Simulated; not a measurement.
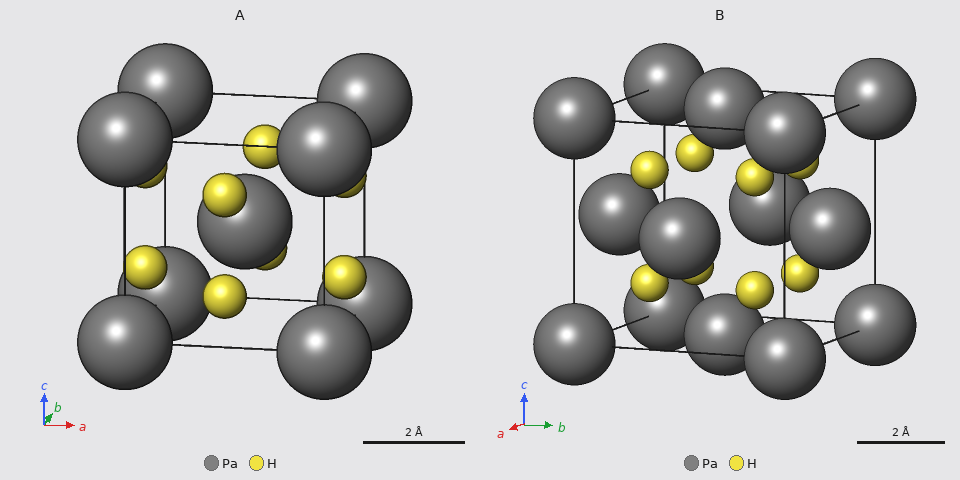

Two structures of PaH2, each relaxed to rest (conventional cells in solid outline, small ones repeated, each panel with its own scale). Method: DFT PBE, scalar-relativistic, plane waves, PAW, with collinear spins.

What are the structures shown?

Answer. A: 6 atoms a cell on a body-centred tetragonal lattice, I4/mmm; B: fluorite (CaF₂ type), Fm-3m.

Which of these is lowest in energy, and how far above it do the others lie?

Answer. A, then B (+62 meV/atom), energies at zero smearing.

Collect the results in a table.

Answer.
| panel | structure | E − E(lowest) (meV/atom) | volume (Å³/atom) | gap (eV) |
| --- | --- | --- | --- | --- |
| A | I4/mmm | 0 | 11.2 | metal |
| B | Fm-3m | 62 | 12.3 | metal |

The same structures were relaxed again with PBEsol. Does the order change?

Answer. No, every level gives the same order.

| panel | PBE (meV/atom) | PBEsol (meV/atom) |
| --- | --- | --- |
| A | 0 | 0 |
| B | 62 | 100 |

Some of these may be structure types tried for this composition rather than known phases, and the most stable form need not be among them. Gaps are taken on the k-mesh, the band path or extra points of each run.

Cost: 4 timed runs behind this (inputs of 3 atoms) took 15 to 27 s of wall time each, on 2 to 4 threads of Arm Neoverse N1 or Arm Neoverse V2 (where recorded). Of these: PBEsol elastic-constant run, 27 s on 4 threads. Some hosts were shared, so the times are rough. The program was a development build.
